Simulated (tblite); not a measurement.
C4H9FO2Si2: geometry relaxation

The run: geometry relaxation of C4H9FO2Si2. Method and program: GFN2-xTB geometry optimisation, gas phase (tblite 0.8.0).

It belongs to a series of runs on one base structure; here: H on C replaced by cPr.

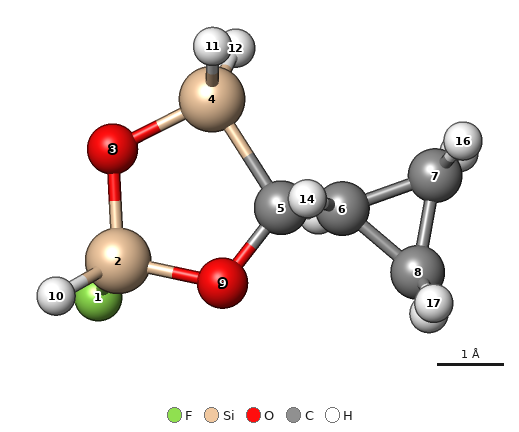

The structure as given in the input (ball-and-stick view, seen at a tilt; atoms are numbered from 1 in the order of the input). Bond lengths as drawn: C–C 1.50 to 1.51 Å, C–H 1.08 to 1.10 Å, C–O 1.46 Å, C–Si 1.97 Å, F–Si 1.59 Å, H–Si 1.48 to 1.50 Å and O–Si 1.68 to 1.70 Å.

## Results in brief

| quantity | value |
| --- | --- |
| outcome | converged |
| total energy | −807.4087 eV |
| hardware | 1 CPU thread, shared host |
| wall time | 1.1 s |
| peak memory | 0.18 GiB |

## Input file
```
{"job": {"kind": "relax", "xc": "GFN2-xTB", "basis": "xTB"}, "charge": 0, "multiplicity": 1}
F      3.182900     1.360100    -1.651900
Si     2.656500     0.803500    -0.255200
O      2.704800    -0.898900    -0.308200
Si     1.162000    -1.619700    -0.363200
C      0.135700     0.060000    -0.315600
C     -0.956800     0.090600     0.715600
C     -2.348800    -0.373400     0.391100
C     -2.070400     1.093300     0.593800
O      1.034200     1.183700    -0.078700
H      3.457600     1.309100     0.893900
H      0.949000    -2.429400     0.877600
H      0.960400    -2.378400    -1.620200
H     -0.282700     0.189600    -1.321900
H     -0.569200    -0.078700     1.719000
H     -2.579500    -0.705900    -0.608000
H     -2.907100    -0.892800     1.182300
H     -2.438600     1.564000     1.499000
H     -2.098700     1.729500    -0.281100
```

The first line tells a small driver script what to run in tblite; the rest is the geometry in Å.

Run as:
```bash
OMP_NUM_THREADS=1 python <driver script> task.json out
```

## What the program printed
```
step      E/eV     max force
  0    -807.01888    2.143
  1    -807.19484    1.289
  2    -807.30387    0.742
  3    -807.32402    0.361
  4    -807.33679    0.272
  5    -807.34186    0.281
  6    -807.35015    0.207
  7    -807.35436    0.188
  8    -807.36036    0.176
  9    -807.36457    0.187
 10    -807.36736    0.105
 11    -807.36893    0.106
 12    -807.37047    0.111
 13    -807.37190    0.094
 14    -807.37300    0.073
 15    -807.37389    0.079
 16    -807.37478    0.078
 17    -807.37560    0.083
 18    -807.37622    0.060
 19    -807.37667    0.053
 20    -807.37714    0.067
 21    -807.37770    0.065
 22    -807.37832    0.055
 23    -807.37894    0.054
 24    -807.37968    0.068
 25    -807.38070    0.098
 26    -807.38201    0.107
 27    -807.38327    0.080
 28    -807.38415    0.065
 29    -807.38479    0.076
 30    -807.38550    0.082
 31    -807.38641    0.096
 32    -807.38746    0.096
 33    -807.38856    0.106
 34    -807.38974    0.118
 35    -807.39109    0.106
 36    -807.39255    0.100
 37    -807.39376    0.066
 38    -807.39457    0.070
 39    -807.39525    0.065
 40    -807.39596    0.083
 41    -807.39664    0.093
 42    -807.39755    0.078
 43    -807.39861    0.069
 44    -807.39955    0.074
 45    -807.40029    0.058
 46    -807.40097    0.045
 47    -807.40140    0.041
 48    -807.40174    0.046
 49    -807.40205    0.041
 50    -807.40237    0.032
 51    -807.40270    0.037
 52    -807.40303    0.044
 53    -807.40338    0.040
 54    -807.40375    0.039
 55    -807.40410    0.040
 56    -807.40441    0.043
 57    -807.40467    0.042
 58    -807.40493    0.035
 59    -807.40526    0.036
 60    -807.40565    0.041
 61    -807.40612    0.055
 62    -807.40652    0.045
 63    -807.40679    0.031
 64    -807.40696    0.029
 65    -807.40714    0.035
 66    -807.40736    0.038
 67    -807.40759    0.043
 68    -807.40780    0.043
 69    -807.40797    0.031
 70    -807.40812    0.031
 71    -807.40826    0.026
 72    -807.40837    0.025
 73    -807.40844    0.020
 74    -807.40849    0.016
 75    -807.40854    0.017
 76    -807.40859    0.020
 77    -807.40863    0.013
 78    -807.40865    0.012
 79    -807.40867    0.009
```

## Trajectory as extended XYZ (Å, eV, eV/Å), 12 of the 80 frames kept, from step=0 to step=79
```
18
Properties=species:S:1:pos:R:3:forces:R:3 step=0 energy=-807.01888
F     3.1829    1.3601   -1.6519    0.0920  -0.0280  -0.0690
Si    2.6565    0.8035   -0.2552   -0.9380  -0.6580   1.2230
O     2.7048   -0.8989   -0.3082   -1.6840   1.0700  -0.0980
Si    1.1620   -1.6197   -0.3632    0.9250   0.6020   0.4060
C     0.1357    0.0600   -0.3156    0.3540  -0.2790  -0.0640
C    -0.9568    0.0906    0.7156   -0.0010   0.2280   0.0410
C    -2.3488   -0.3734    0.3911   -0.1190   0.0920   0.6490
C    -2.0704    1.0933    0.5938   -0.1840  -0.1690   0.0470
O     1.0342    1.1837   -0.0787    1.4910  -1.4430  -0.5350
H     3.4576    1.3091    0.8939   -0.5310  -0.3810  -0.8470
H     0.9490   -2.4294    0.8776    0.2070   0.3970  -0.5430
H     0.9604   -2.3784   -1.6202    0.1700   0.3330   0.3690
H    -0.2827    0.1896   -1.3219   -0.1250   0.2580   0.0890
H    -0.5692   -0.0787    1.7190   -0.1860  -0.0670  -0.1360
H    -2.5795   -0.7059   -0.6080    0.0920  -0.0840   0.0210
H    -2.9071   -0.8928    1.1823    0.3070   0.2070  -0.4980
H    -2.4386    1.5640    1.4990    0.0670  -0.0420  -0.1860
H    -2.0987    1.7295   -0.2811    0.0630  -0.0350   0.1310
18
Properties=species:S:1:pos:R:3:forces:R:3 step=7 energy=-807.35436
F     3.1994    1.3352   -1.6207    0.0290  -0.0670   0.0620
Si    2.6261    0.7748   -0.2320    0.0440  -0.0340   0.0030
O     2.6285   -0.8662   -0.3146   -0.0210   0.0740  -0.0020
Si    1.1650   -1.5874   -0.3495    0.0760  -0.0770   0.0190
C     0.1220    0.0279   -0.3255    0.0100   0.1500  -0.0160
C    -0.9540    0.1028    0.7188   -0.0080   0.0030   0.0410
C    -2.3393   -0.3659    0.4023   -0.0960   0.0090  -0.0040
C    -2.0712    1.0960    0.5948   -0.0780  -0.0040  -0.0030
O     1.0567    1.0986   -0.1141    0.0650   0.1100  -0.0310
H     3.4297    1.2728    0.8511   -0.0810  -0.0940  -0.0420
H     0.9931   -2.3852    0.8501    0.0550   0.0020   0.1410
H     1.0027   -2.3243   -1.5851    0.0450  -0.0220  -0.1810
H    -0.3089    0.2209   -1.3131   -0.1640  -0.0200  -0.0300
H    -0.5877   -0.0874    1.7195    0.0210  -0.0070   0.0350
H    -2.5526   -0.7157   -0.5965    0.0590  -0.0110  -0.0060
H    -2.8877   -0.8946    1.1664   -0.0020  -0.0070   0.0140
H    -2.4366    1.5711    1.4932    0.0150   0.0060  -0.0340
H    -2.0940    1.7332   -0.2767    0.0290  -0.0120   0.0340
18
Properties=species:S:1:pos:R:3:forces:R:3 step=14 energy=-807.37300
F     3.2340    1.3074   -1.6121    0.0410   0.0080  -0.0150
Si    2.6196    0.7677   -0.2371   -0.0210  -0.0190   0.0090
O     2.6156   -0.8663   -0.3172    0.0270  -0.0080  -0.0050
Si    1.1564   -1.5928   -0.3558    0.0300   0.0660   0.0120
C     0.1103    0.0371   -0.3308   -0.0470   0.0170   0.0020
C    -0.9553    0.1112    0.7286   -0.0180  -0.0400   0.0490
C    -2.3391   -0.3670    0.4060   -0.0170   0.0260   0.0120
C    -2.0805    1.0962    0.5987    0.0430   0.0010   0.0040
O     1.0504    1.1099   -0.1521    0.0160  -0.0060  -0.0460
H     3.4106    1.2342    0.8635   -0.0270  -0.0130   0.0350
H     1.0326   -2.3577    0.8790   -0.0200   0.0100  -0.0460
H     1.0396   -2.3027   -1.6201   -0.0140  -0.0110   0.0070
H    -0.3654    0.2241   -1.3005    0.0010  -0.0350  -0.0530
H    -0.5883   -0.0860    1.7267    0.0330   0.0230   0.0610
H    -2.5285   -0.7239   -0.5953   -0.0060   0.0060   0.0110
H    -2.8908   -0.8992    1.1665    0.0200   0.0110  -0.0130
H    -2.4456    1.5804    1.4920   -0.0180  -0.0360  -0.0180
H    -2.0845    1.7337   -0.2716   -0.0240   0.0020  -0.0090
18
Properties=species:S:1:pos:R:3:forces:R:3 step=22 energy=-807.37832
F     3.2704    1.3013   -1.5996    0.0350   0.0380  -0.0180
Si    2.6168    0.7688   -0.2416   -0.0220  -0.0050   0.0160
O     2.6244   -0.8646   -0.3223   -0.0490  -0.0050  -0.0050
Si    1.1632   -1.5835   -0.3642   -0.0210   0.0060   0.0250
C     0.1058    0.0380   -0.3388   -0.0410  -0.0060   0.0190
C    -0.9479    0.1169    0.7375   -0.0260  -0.0280  -0.0040
C    -2.3320   -0.3671    0.4151   -0.0030   0.0090   0.0040
C    -2.0789    1.0961    0.6027    0.0270   0.0080   0.0060
O     1.0465    1.1160   -0.1965    0.0090  -0.0220  -0.0330
H     3.3767    1.2131    0.8888    0.0010   0.0310   0.0440
H     1.0271   -2.3472    0.8662   -0.0110  -0.0210   0.0160
H     1.0411   -2.2988   -1.6228   -0.0040  -0.0190  -0.0340
H    -0.3884    0.2010   -1.3052    0.0180   0.0080   0.0020
H    -0.5762   -0.0697    1.7383    0.0190   0.0130  -0.0400
H    -2.5197   -0.7231   -0.5870    0.0070  -0.0260   0.0160
H    -2.8913   -0.8952    1.1732    0.0530   0.0050  -0.0110
H    -2.4600    1.5720    1.4933    0.0280   0.0080  -0.0040
H    -2.0865    1.7322   -0.2687   -0.0200   0.0060   0.0020
18
Properties=species:S:1:pos:R:3:forces:R:3 step=29 energy=-807.38479
F     3.3431    1.3257   -1.5487   -0.0120   0.0020   0.0090
Si    2.6089    0.7718   -0.2418   -0.0490  -0.0350   0.0330
O     2.6069   -0.8622   -0.3338    0.0060  -0.0370   0.0350
Si    1.1496   -1.5905   -0.3701    0.0090   0.0270  -0.0110
C     0.0969    0.0336   -0.3649   -0.0080   0.0170  -0.0180
C    -0.9341    0.1308    0.7304    0.0170   0.0100  -0.0150
C    -2.3177   -0.3654    0.4302    0.0540  -0.0420   0.0330
C    -2.0739    1.1010    0.6050    0.0140  -0.0120   0.0000
O     1.0375    1.1154   -0.2747    0.0000   0.0150   0.0020
H     3.3024    1.2094    0.9364    0.0030   0.0050   0.0090
H     0.9958   -2.3620    0.8564    0.0170   0.0340  -0.0240
H     1.0323   -2.3035   -1.6321    0.0050  -0.0260  -0.0120
H    -0.4149    0.1706   -1.3250   -0.0110   0.0240  -0.0110
H    -0.5406   -0.0404    1.7256    0.0040   0.0070  -0.0300
H    -2.4990   -0.7440   -0.5649   -0.0500   0.0170   0.0270
H    -2.8528   -0.8952    1.2028   -0.0150  -0.0040  -0.0050
H    -2.4453    1.5726    1.5021    0.0230   0.0150  -0.0070
H    -2.1036    1.7385   -0.2646   -0.0060  -0.0150  -0.0170
18
Properties=species:S:1:pos:R:3:forces:R:3 step=36 energy=-807.39255
F     3.4117    1.3476   -1.4522   -0.0190  -0.0450  -0.0030
Si    2.5875    0.7620   -0.2152    0.0230   0.0600  -0.0100
O     2.5889   -0.8718   -0.3116    0.0050   0.0400  -0.0060
Si    1.1286   -1.5900   -0.4025    0.0250  -0.0480  -0.0220
C     0.0840    0.0386   -0.4243    0.0330  -0.0390  -0.0550
C    -0.9063    0.1447    0.7040    0.0170   0.0310  -0.0030
C    -2.2913   -0.3739    0.4678   -0.0290  -0.0070  -0.0030
C    -2.0587    1.0986    0.6059   -0.0410   0.0190  -0.0080
O     1.0272    1.1179   -0.3785    0.0020  -0.0230   0.0380
H     3.2015    1.2057    1.0061   -0.0090  -0.0360   0.0200
H     0.9651   -2.3512    0.8280   -0.0330   0.0130  -0.0050
H     1.0283   -2.3318   -1.6525    0.0340   0.0410   0.0170
H    -0.4596    0.1646   -1.3669   -0.0060   0.0150  -0.0390
H    -0.4717    0.0055    1.6848    0.0240  -0.0320   0.0360
H    -2.5144   -0.7619   -0.5131   -0.0140  -0.0160  -0.0540
H    -2.7997   -0.9023    1.2566   -0.0020   0.0000   0.1000
H    -2.3949    1.5876    1.5057   -0.0100   0.0220   0.0470
H    -2.1351    1.7165   -0.2737    0.0000   0.0040  -0.0510
18
Properties=species:S:1:pos:R:3:forces:R:3 step=43 energy=-807.39861
F     3.4417    1.3407   -1.4093   -0.0390  -0.0180   0.0540
Si    2.5740    0.7682   -0.1951    0.0100   0.0070  -0.0290
O     2.5825   -0.8656   -0.2981   -0.0090  -0.0120   0.0010
Si    1.1291   -1.5905   -0.4242   -0.0320  -0.0050  -0.0160
C     0.0748    0.0352   -0.4662    0.0520   0.0180   0.0000
C    -0.8941    0.1508    0.6816    0.0010  -0.0210  -0.0190
C    -2.2823   -0.3791    0.4953   -0.0480   0.0400   0.0020
C    -2.0551    1.0984    0.6035    0.0170  -0.0020  -0.0040
O     1.0186    1.1148   -0.4183    0.0520   0.0310  -0.0010
H     3.1430    1.1872    1.0592   -0.0230  -0.0100  -0.0490
H     0.9281   -2.3371    0.8106   -0.0200   0.0020  -0.0240
H     1.0537   -2.3354   -1.6731    0.0470   0.0370   0.0150
H    -0.4753    0.1698   -1.4058    0.0210  -0.0290   0.0350
H    -0.4290    0.0188    1.6518   -0.0170   0.0130  -0.0120
H    -2.5378   -0.7762   -0.4759   -0.0060  -0.0330   0.0310
H    -2.7579   -0.8935    1.3154   -0.0020  -0.0030   0.0110
H    -2.3637    1.6033    1.5066   -0.0020  -0.0030  -0.0270
H    -2.1591    1.6964   -0.2895   -0.0020  -0.0110   0.0310
18
Properties=species:S:1:pos:R:3:forces:R:3 step=50 energy=-807.40237
F     3.4784    1.3408   -1.3518    0.0070   0.0180  -0.0210
Si    2.5601    0.7643   -0.1828   -0.0020  -0.0170   0.0130
O     2.5723   -0.8684   -0.2868    0.0010  -0.0080   0.0190
Si    1.1201   -1.5877   -0.4450    0.0140  -0.0170  -0.0090
C     0.0728    0.0385   -0.5007   -0.0060  -0.0200   0.0000
C    -0.8816    0.1587    0.6598    0.0010   0.0060   0.0110
C    -2.2729   -0.3815    0.5249   -0.0110   0.0220   0.0080
C    -2.0491    1.0990    0.6003   -0.0050  -0.0070  -0.0060
O     1.0179    1.1171   -0.4723   -0.0170  -0.0130   0.0030
H     3.0705    1.1693    1.0983    0.0190   0.0230   0.0110
H     0.8779   -2.3315    0.7825   -0.0130  -0.0210  -0.0060
H     1.0978   -2.3254   -1.6970    0.0130   0.0010  -0.0240
H    -0.4857    0.1577   -1.4351   -0.0150   0.0180  -0.0020
H    -0.3947    0.0425    1.6209   -0.0010   0.0220   0.0110
H    -2.5601   -0.8067   -0.4257    0.0110   0.0120   0.0230
H    -2.7153   -0.8816    1.3734    0.0080   0.0120  -0.0160
H    -2.3342    1.6185    1.5033   -0.0010  -0.0120  -0.0300
H    -2.1829    1.6827   -0.2979    0.0000  -0.0180   0.0150
18
Properties=species:S:1:pos:R:3:forces:R:3 step=57 energy=-807.40467
F     3.4770    1.3439   -1.3403   -0.0010  -0.0230  -0.0020
Si    2.5595    0.7578   -0.1739   -0.0100   0.0050   0.0150
O     2.5699   -0.8764   -0.2623    0.0060   0.0190   0.0130
Si    1.1218   -1.5961   -0.4597   -0.0160   0.0390  -0.0010
C     0.0711    0.0312   -0.5095   -0.0230   0.0220   0.0280
C    -0.8786    0.1604    0.6562   -0.0060   0.0140   0.0150
C    -2.2718   -0.3807    0.5424    0.0080  -0.0070  -0.0040
C    -2.0476    1.0995    0.5943   -0.0120  -0.0030  -0.0010
O     1.0196    1.1071   -0.4788   -0.0180  -0.0010  -0.0090
H     3.0643    1.1784    1.1051    0.0090   0.0010   0.0000
H     0.8426   -2.3476    0.7549    0.0060  -0.0360  -0.0110
H     1.1412   -2.3109   -1.7252   -0.0080  -0.0070  -0.0140
H    -0.4926    0.1620   -1.4401    0.0080  -0.0180   0.0120
H    -0.3888    0.0660    1.6184    0.0270  -0.0120  -0.0120
H    -2.5705   -0.8183   -0.3979    0.0160  -0.0060  -0.0100
H    -2.7053   -0.8694    1.4016    0.0040   0.0090  -0.0020
H    -2.3289    1.6280    1.4923    0.0120   0.0140  -0.0080
H    -2.1917    1.6715   -0.3090   -0.0020  -0.0100  -0.0100
18
Properties=species:S:1:pos:R:3:forces:R:3 step=65 energy=-807.40714
F     3.4856    1.3279   -1.3118    0.0020  -0.0110  -0.0150
Si    2.5443    0.7592   -0.1559    0.0120   0.0030   0.0020
O     2.5539   -0.8761   -0.2219    0.0110   0.0130   0.0190
Si    1.1164   -1.5974   -0.4790   -0.0130   0.0260   0.0050
C     0.0641    0.0295   -0.5210   -0.0080   0.0130   0.0030
C    -0.8701    0.1707    0.6551    0.0020  -0.0050  -0.0030
C    -2.2606   -0.3806    0.5679    0.0090  -0.0120   0.0030
C    -2.0461    1.1015    0.5867    0.0170  -0.0020  -0.0010
O     1.0125    1.1060   -0.5042    0.0030  -0.0180  -0.0040
H     3.0429    1.1885    1.1231   -0.0230   0.0020   0.0000
H     0.8058   -2.3909    0.6992    0.0050  -0.0200   0.0190
H     1.1805   -2.2867   -1.7574   -0.0210   0.0060  -0.0270
H    -0.5103    0.1518   -1.4454    0.0100   0.0100  -0.0050
H    -0.3588    0.0941    1.6080   -0.0180   0.0100  -0.0010
H    -2.5619   -0.8396   -0.3616   -0.0030  -0.0030   0.0020
H    -2.6837   -0.8530    1.4408    0.0030  -0.0080   0.0070
H    -2.3167    1.6521    1.4746   -0.0060  -0.0060  -0.0030
H    -2.2066    1.6494   -0.3288    0.0160   0.0030  -0.0030
18
Properties=species:S:1:pos:R:3:forces:R:3 step=72 energy=-807.40837
F     3.4905    1.3103   -1.3086    0.0040  -0.0080   0.0030
Si    2.5406    0.7597   -0.1508    0.0000  -0.0130   0.0040
O     2.5452   -0.8762   -0.1939    0.0000  -0.0100  -0.0060
Si    1.1120   -1.5961   -0.4829    0.0090  -0.0060  -0.0010
C     0.0627    0.0314   -0.5249    0.0050  -0.0010   0.0010
C    -0.8651    0.1755    0.6555    0.0010  -0.0150  -0.0020
C    -2.2532   -0.3833    0.5777    0.0080  -0.0010  -0.0060
C    -2.0439    1.1000    0.5821    0.0030   0.0090   0.0040
O     1.0128    1.1055   -0.5169    0.0030   0.0040   0.0060
H     3.0197    1.1980    1.1321   -0.0010   0.0140  -0.0020
H     0.8011   -2.4164    0.6779   -0.0010   0.0110  -0.0020
H     1.1776   -2.2625   -1.7757   -0.0060   0.0140   0.0010
H    -0.5139    0.1542   -1.4480   -0.0050  -0.0040   0.0060
H    -0.3520    0.1096    1.6078    0.0070  -0.0010  -0.0040
H    -2.5559   -0.8515   -0.3465   -0.0020  -0.0080  -0.0010
H    -2.6705   -0.8505    1.4567    0.0050   0.0090  -0.0060
H    -2.3152    1.6577    1.4645   -0.0140   0.0070   0.0190
H    -2.2013    1.6409   -0.3377   -0.0140  -0.0010  -0.0140
18
Properties=species:S:1:pos:R:3:forces:R:3 step=79 energy=-807.40867
F     3.4938    1.3010   -1.3076    0.0050  -0.0060   0.0050
Si    2.5413    0.7569   -0.1486   -0.0020   0.0030  -0.0030
O     2.5454   -0.8790   -0.1889   -0.0050   0.0000  -0.0010
Si    1.1119   -1.5960   -0.4843    0.0020  -0.0040  -0.0020
C     0.0632    0.0315   -0.5246   -0.0010   0.0000   0.0010
C    -0.8637    0.1770    0.6558   -0.0030  -0.0060   0.0010
C    -2.2509   -0.3835    0.5788    0.0030  -0.0040   0.0040
C    -2.0440    1.1003    0.5812   -0.0050  -0.0020   0.0000
O     1.0144    1.1044   -0.5173    0.0030   0.0030  -0.0020
H     3.0142    1.2057    1.1330    0.0050   0.0020  -0.0040
H     0.7993   -2.4191    0.6737   -0.0020   0.0050  -0.0020
H     1.1751   -2.2509   -1.7828   -0.0010   0.0010   0.0020
H    -0.5160    0.1532   -1.4461    0.0070   0.0040  -0.0040
H    -0.3487    0.1123    1.6072   -0.0040   0.0030   0.0000
H    -2.5543   -0.8559   -0.3435    0.0040   0.0030   0.0040
H    -2.6667   -0.8476    1.4597   -0.0020  -0.0030  -0.0010
H    -2.3189    1.6580    1.4631   -0.0010   0.0010   0.0010
H    -2.2042    1.6381   -0.3404   -0.0040   0.0020   0.0000
```

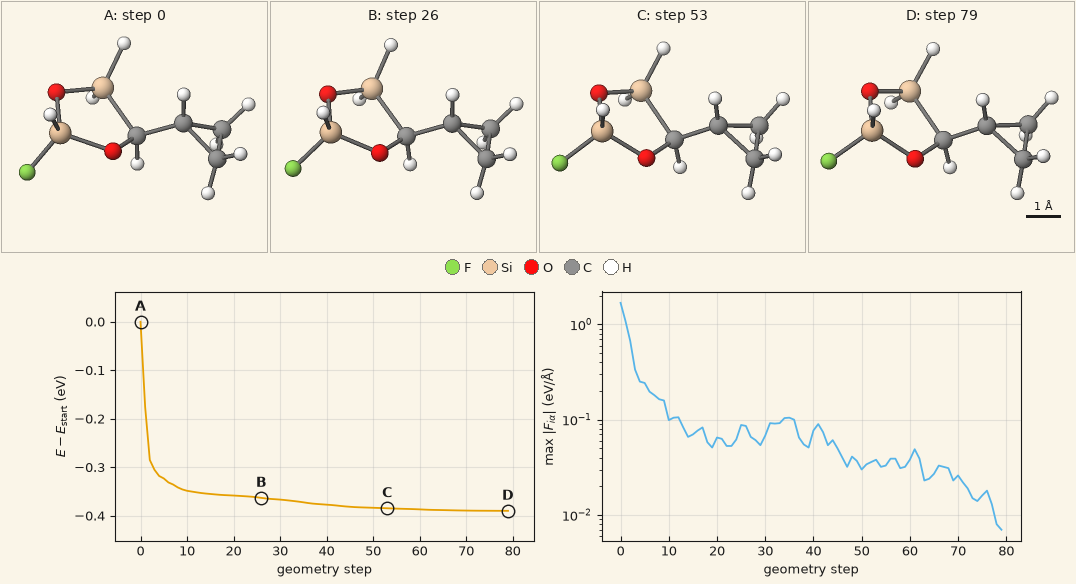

Frames of the relaxation (ball-and-stick view, seen at a tilt) above the curves, on which the letters mark them (steps are counted from 0).

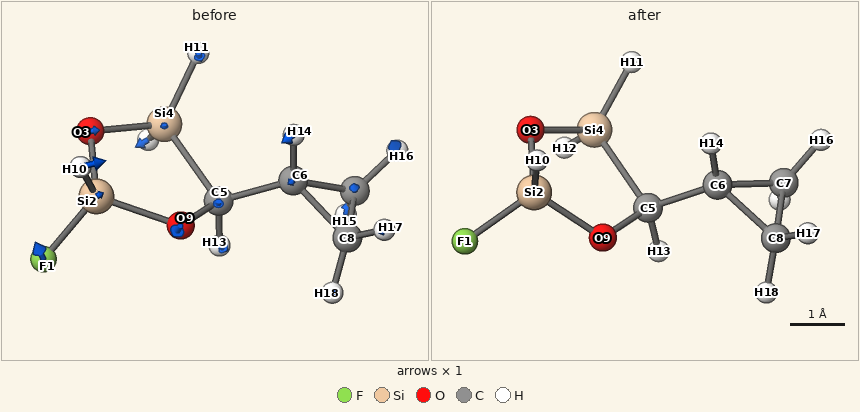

Before (left) and after (right) the relaxation, at one scale (ball-and-stick view, seen at a tilt). The blue arrows give the displacements, at true length. H10 moves most after the best rigid fit: 0.51 Å. Largest moves by element: H 0.51 Å, F 0.47 Å, O 0.45 Å, C 0.22 Å, Si 0.16 Å. Distances before and after: O3–Si4 1.704 → 1.630 Å, Si2–O3 1.704 → 1.636 Å, Si2–O9 1.676 → 1.609 Å, Si2–H10 1.489 → 1.438 Å. Among the angles that change: Si4–C5–H13 106.1° → 113.4°, O9–Si2–H10 111.3° → 116.7°, Si4–C5–O9 109.9° → 105.6°. Over 79 geometry steps the energy falls by 0.390 eV. Largest force component: 1.7 eV/Å at the start, 0.007 eV/Å at the end. (Atoms are counted from 1 in the order of the input.)

Hardware: one thread of Arm Neoverse N1. The machine was shared with other jobs.
